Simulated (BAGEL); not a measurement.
# CASCI(10 orbitals)/def2-TZVPP (density fitting with tzvpp-jkfit, Cartesian functions, 2 roots) run of C2H3F (SMILES C[C]F)

What is the energy difference between two shapes of C2H3F at CASCI(10 orbitals)/def2-TZVPP (density fitting with tzvpp-jkfit, Cartesian functions, 2 roots)? 

The results are computed with BAGEL 1.2.2.

### Step 1. The system as given

The species is C2H3F (6 atoms), typed as a triplet with charge 0. SMILES: `C[C]F`. Geometry: relaxed at GFN2-xTB.

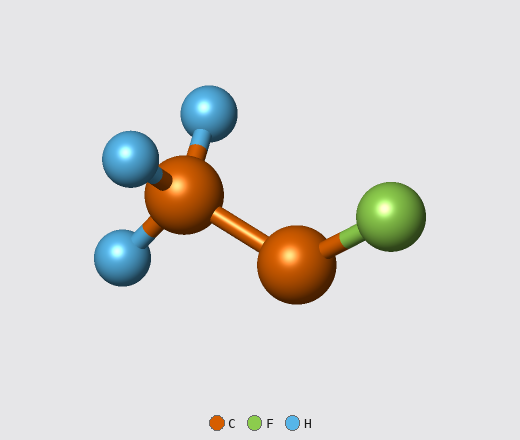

The structure, seen from a chosen angle (carbon orange, fluorine green, hydrogen blue).

### Step 2. A single-point energy at CASCI(10 orbitals)/def2-TZVPP (density fitting with tzvpp-jkfit, Cartesian functions, 2 roots)

Input file calc.json:

```json
{ "bagel" : [

{
  "title" : "molecule",
  "basis" : "tzvpp",
  "df_basis" : "tzvpp-jkfit",
  "angstrom" : "true",
  "cartesian" : "true",
  "finite_nucleus" : "true",
  "geometry" : [
    { "atom" : "C", "xyz" : [      -0.329570,       0.235100,      -0.209810 ] },
    { "atom" : "C", "xyz" : [       0.279200,      -0.894820,       0.477170 ] },
    { "atom" : "F", "xyz" : [       1.542650,      -0.935780,       0.909790 ] },
    { "atom" : "H", "xyz" : [      -1.370740,       0.003860,      -0.424550 ] },
    { "atom" : "H", "xyz" : [       0.177520,       0.448790,      -1.161080 ] },
    { "atom" : "H", "xyz" : [      -0.299060,       1.142850,       0.408490 ] }
  ]
},

{
  "title" : "hf"
},

{
  "title" : "fci",
  "nstate" : 2,
  "ncore" : 8,
  "nspin" : 2,
  "norb" : 10,
  "dipoles" : "true"
}

]}
```

The run is started by

```bash
$ BAGEL_NUM_THREADS=1 BAGEL calc.json > calc.out
```

The program printed:

```text
* using 1 threads per process

  ===============================================================
  ===============================================================

  Cartesian basis functions are used
  *** Geometry ***

  { "atom" : "C", "xyz" : [     -0.622797,      0.444275,     -0.396483 ] },
  { "atom" : "C", "xyz" : [      0.527612,     -1.690965,      0.901721 ] },
  { "atom" : "F", "xyz" : [      2.915186,     -1.768368,      1.719254 ] },
  { "atom" : "H", "xyz" : [     -2.590323,      0.007294,     -0.802283 ] },
  { "atom" : "H", "xyz" : [      0.335464,      0.848090,     -2.194123 ] },
  { "atom" : "H", "xyz" : [     -0.565141,      2.159674,      0.771934 ] },

  Number of auxiliary basis functions:      331

  Since a DF basis is specified, we compute 2- and 3-index integrals:
    o Being stored without compression. Storage requirement is 0.062 GB

  Number of basis functions:      153
  Number of electrons      :       24

    * METHOD: MOLECULE                             0.15

  *** RHF ***

  === Nuclear Repulsion ===
    64.9162276605

      * DIIS with orbital gradients will be used.

  === RHF iteration (tzvpp) ===
      0       -140.51150871          0.16970136           0.06
      1       -131.93214399          0.13662824           0.06
      2       -157.88624051          0.13068629           0.06
      3       -174.60396450          0.07245360           0.06
      4       -175.41215978          0.05677847           0.06
      5       -175.89028118          0.04717548           0.06
      6       -176.15500413          0.03890931           0.06
      7       -176.80656893          0.01107629           0.06
      8       -176.86364557          0.00179083           0.06
      9       -176.86654629          0.00047116           0.06
     10       -176.86671321          0.00012949           0.06
     11       -176.86673225          0.00003575           0.06
     12       -176.86673337          0.00001022           0.06
     13       -176.86673354          0.00000410           0.06
     14       -176.86673357          0.00000273           0.06
     15       -176.86673358          0.00000173           0.06
     16       -176.86673360          0.00000102           0.06
     17       -176.86673360          0.00000045           0.06
     18       -176.86673360          0.00000016           0.06
     19       -176.86673360          0.00000005           0.06
     20       -176.86673360          0.00000002           0.06
     21       -176.86673360          0.00000001           0.06
    * SCF iteration converged.

    * Permanent dipole moment:
           (    0.279857,    -0.946982,     0.503391) a.u.

    * METHOD: HF                                   1.35

  ---------------------------
        FCI calculation
  ---------------------------

  Performs exactly the same way as Knowles & Handy 1984 CPL

  o alpha-beta strings
      length:           372
  o size of the space
      determinant space:  30240
      spin-adapted space: 20790

  o single displacement lists (alpha)
      length:          7560
  o single displacement lists (beta)
      length:          2880
 Constructing space of all determinants that can formed by removing 1 electron from 5 alpha and 3 beta electrons.

 Space is made up of 4 determinants.
  o forming links

     guess   0:   closed 111.......           open ...11.....
     guess   1:   closed 111.......           open ...1.1....

  === FCI iteration ===

      0  0      -176.82078145     5.96e-04      0.05
      0  1      -176.56212036     8.75e-04      0.00

      1  0      -176.83357774     1.57e-04      0.05
      1  1      -176.59854119     3.24e-04      0.00

      2  0      -176.83413173     3.38e-05      0.05
      2  1      -176.60192207     1.02e-04      0.00

      3  0      -176.83415321     7.33e-06      0.05
      3  1      -176.60239814     5.26e-05      0.00

      4  0      -176.83415415     1.55e-06      0.05
      4  1      -176.60251452     2.62e-05      0.00

      5  0      -176.83415419     3.33e-07      0.05
      5  1      -176.60253409     9.45e-06      0.00

      6  0      -176.83415419     6.96e-08      0.05
      6  1      -176.60253662     3.54e-06      0.00

      7  0      -176.83415419     1.53e-08      0.05
      7  1      -176.60253692     1.12e-06      0.00

      8  0      -176.83415419     3.25e-09      0.05
      8  1      -176.60253695     4.02e-07      0.00

      9  0      -176.83415419     6.43e-10      0.05
      9  1      -176.60253695     1.23e-07      0.00

     10  0      -176.83415419     1.26e-10      0.05
     10  1      -176.60253695     3.86e-08      0.00

     11  0 *    -176.83415419     2.39e-11      0.05
     11  1      -176.60253695     1.18e-08      0.00

     12  0 *    -176.83415419     2.39e-11      0.03
     12  1      -176.60253695     3.14e-09      0.00

     13  0 *    -176.83415419     2.39e-11      0.03
     13  1      -176.60253695     8.69e-10      0.00

     14  0 *    -176.83415419     2.39e-11      0.03
     14  1      -176.60253695     2.61e-10      0.00

     15  0 *    -176.83415419     2.39e-11      0.03
     15  1 *    -176.60253695     7.84e-11      0.00

     * ci vector, state   0, <S^2> = 2.0000
       222aa.....    -0.9878460719
       222a...a..    -0.0940317187
       a222a.....     0.0749740446
       22a2a.....     0.0552650169

     * ci vector, state   1, <S^2> = 2.0000
       222a.a....    -0.9244893139
       222a....a.     0.2666609932
       2b2aaa....    -0.1450109796
       2a2aba....     0.1297757306
       222a..a...    -0.0707959293
       222a.....a    -0.0704220718

    * Permanent dipole moment: state 0
           (    0.376057,    -0.349328,     0.271504) a.u.

    * Permanent dipole moment: state 1
           (   -0.093683,     1.031136,    -0.501735) a.u.

    * Permanent dipole moment: states 1 0
           (    0.067911,    -0.089398,    -0.194136) a.u.

    * METHOD: FCI                                  0.90

  ===============================================================
```

Wall time 2.6 s (1 thread of Arm Neoverse V2, shared host); peak memory 0.17 GiB.

### Step 3. The distorted shape, same level

Input file calc.json:

```json
{ "bagel" : [

{
  "title" : "molecule",
  "basis" : "tzvpp",
  "df_basis" : "tzvpp-jkfit",
  "angstrom" : true,
  "cartesian" : true,
  "finite_nucleus" : true,
  "geometry" : [
    { "atom" : "C", "xyz" : [      -0.320899,       0.278542,      -0.200086 ] },
    { "atom" : "C", "xyz" : [       0.259162,      -0.907574,       0.421936 ] },
    { "atom" : "F", "xyz" : [       1.542647,      -0.891113,       0.922588 ] },
    { "atom" : "H", "xyz" : [      -1.366432,      -0.010782,      -0.397887 ] },
    { "atom" : "H", "xyz" : [       0.236890,       0.342025,      -1.165829 ] },
    { "atom" : "H", "xyz" : [      -0.345676,       1.162245,       0.406524 ] }
  ]
},

{ "title" : "hf" },

{ "title" : "fci", "nstate" : 2, "charge" : 0, "ncore" : 8, "nspin" : 2, "norb" : 10, "dipoles" : true }

]}
```

The run is started by

```bash
$ BAGEL_NUM_THREADS=1 BAGEL calc.json > calc.out
```

The program printed:

```text
* using 1 threads per process

  ===============================================================
  ===============================================================

  Cartesian basis functions are used
  *** Geometry ***

  { "atom" : "C", "xyz" : [     -0.606411,      0.526368,     -0.378108 ] },
  { "atom" : "C", "xyz" : [      0.489745,     -1.715066,      0.797343 ] },
  { "atom" : "F", "xyz" : [      2.915180,     -1.683960,      1.743439 ] },
  { "atom" : "H", "xyz" : [     -2.582182,     -0.020375,     -0.751897 ] },
  { "atom" : "H", "xyz" : [      0.447657,      0.646334,     -2.203098 ] },
  { "atom" : "H", "xyz" : [     -0.653233,      2.196325,      0.768219 ] },

  Number of auxiliary basis functions:      331

  Since a DF basis is specified, we compute 2- and 3-index integrals:
    o Being stored without compression. Storage requirement is 0.062 GB

  Number of basis functions:      153
  Number of electrons      :       24

    * METHOD: MOLECULE                             0.15

  *** RHF ***

  === Nuclear Repulsion ===
    64.3753251921

      * DIIS with orbital gradients will be used.

  === RHF iteration (tzvpp) ===
      0       -141.06006479          0.16992632           0.06
      1       -133.00949979          0.13547525           0.06
      2       -157.84583652          0.13112877           0.06
      3       -174.52792548          0.07468777           0.06
      4       -175.33829486          0.05919302           0.06
      5       -175.88794686          0.04805286           0.06
      6       -176.14738638          0.03909441           0.06
      7       -176.80768546          0.01058716           0.06
      8       -176.86267212          0.00170043           0.06
      9       -176.86559899          0.00049669           0.06
     10       -176.86581963          0.00015280           0.06
     11       -176.86585316          0.00006559           0.06
     12       -176.86586122          0.00003576           0.06
     13       -176.86586542          0.00001926           0.06
     14       -176.86586707          0.00001021           0.06
     15       -176.86586755          0.00000468           0.06
     16       -176.86586764          0.00000158           0.06
     17       -176.86586765          0.00000043           0.06
     18       -176.86586765          0.00000016           0.06
     19       -176.86586765          0.00000006           0.06
     20       -176.86586765          0.00000003           0.06
     21       -176.86586765          0.00000002           0.06
     22       -176.86586765          0.00000002           0.06
     23       -176.86586765          0.00000001           0.06
     24       -176.86586765          0.00000000           0.06
    * SCF iteration converged.

    * Permanent dipole moment:
           (    0.418196,    -0.949334,     0.444102) a.u.

    * METHOD: HF                                   1.55

  ---------------------------
        FCI calculation
  ---------------------------

  Performs exactly the same way as Knowles & Handy 1984 CPL

  o alpha-beta strings
      length:           372
  o size of the space
      determinant space:  30240
      spin-adapted space: 20790

  o single displacement lists (alpha)
      length:          7560
  o single displacement lists (beta)
      length:          2880
 Constructing space of all determinants that can formed by removing 1 electron from 5 alpha and 3 beta electrons.

 Space is made up of 4 determinants.
  o forming links

     guess   0:   closed 111.......           open ...11.....
     guess   1:   closed 111.......           open ...1.1....

  === FCI iteration ===

      0  0      -176.81332042     5.80e-04      0.05
      0  1      -176.55127530     8.46e-04      0.00

      1  0      -176.82532583     1.49e-04      0.05
      1  1      -176.58496454     3.06e-04      0.00

      2  0      -176.82584684     3.25e-05      0.05
      2  1      -176.58824176     1.05e-04      0.00

      3  0      -176.82586698     6.71e-06      0.05
      3  1      -176.58883851     5.91e-05      0.00

      4  0      -176.82586776     1.31e-06      0.05
      4  1      -176.58897705     2.60e-05      0.00

      5  0      -176.82586779     2.56e-07      0.05
      5  1      -176.58899540     8.93e-06      0.00

      6  0      -176.82586779     4.87e-08      0.05
      6  1      -176.58899781     3.45e-06      0.00

      7  0      -176.82586779     9.97e-09      0.05
      7  1      -176.58899815     1.37e-06      0.00

      8  0      -176.82586779     2.11e-09      0.05
      8  1      -176.58899820     5.03e-07      0.00

      9  0      -176.82586779     4.06e-10      0.05
      9  1      -176.58899820     1.75e-07      0.00

     10  0 *    -176.82586779     7.45e-11      0.05
     10  1      -176.58899820     6.44e-08      0.00

     11  0 *    -176.82586779     7.43e-11      0.03
     11  1      -176.58899820     2.14e-08      0.00

     12  0 *    -176.82586779     7.44e-11      0.03
     12  1      -176.58899820     6.08e-09      0.00

     13  0 *    -176.82586779     7.44e-11      0.03
     13  1      -176.58899820     1.88e-09      0.00

     14  0 *    -176.82586779     7.43e-11      0.03
     14  1      -176.58899820     5.16e-10      0.00

     15  0 *    -176.82586779     7.44e-11      0.03
     15  1      -176.58899820     1.42e-10      0.00

     16  0 *    -176.82586779     7.44e-11      0.03
     16  1 *    -176.58899820     4.08e-11      0.00

     * ci vector, state   0, <S^2> = 2.0000
       222aa.....     0.9872446143
       a222a.....    -0.0779418470
       222a..a...    -0.0698717042
       222a.a....     0.0528469548

     * ci vector, state   1, <S^2> = 2.0000
       222a.a....     0.9187965825
       222a....a.    -0.2348406756
       222a...a..     0.1290643480
       2b2aaa....    -0.1235210295
       2a2aba....     0.1115388323
       222a.....a     0.1089422074
       222a..a...    -0.1055256957
       222aa.....    -0.0652050018

    * Permanent dipole moment: state 0
           (    0.453900,    -0.371890,     0.328207) a.u.

    * Permanent dipole moment: state 1
           (    0.076173,     0.754832,    -0.765905) a.u.

    * Permanent dipole moment: states 1 0
           (    0.093137,    -0.145204,    -0.194614) a.u.

    * METHOD: FCI                                  0.91

  ===============================================================
```

Wall time 2.8 s (1 thread of Arm Neoverse V2, shared host); peak memory 0.17 GiB.

### Step 4. Results

At CASCI(10 orbitals)/def2-TZVPP (density fitting with tzvpp-jkfit, Cartesian functions, 2 roots), 8 inactive orbitals:

| quantity | value |
| --- | --- |
| first shape: energy of the lowest of 2 roots | -176.83415 Eh |
| first shape: dipole moment (lowest root) | 1.48 D |
| first shape: lowest excitation energy | 6.30 eV |
| distorted shape: energy of the lowest of 2 roots | -176.82587 Eh |
| distorted shape: dipole moment (lowest root) | 1.71 D |
| distorted shape: lowest excitation energy | 6.45 eV |
| energy change with the atoms displaced | 0.225 eV |

What this shows: With the atoms displaced the energy rises by 0.23 eV (5.2 kcal/mol). The first shape isn't relaxed at this level, so the change isn't measured from a minimum.
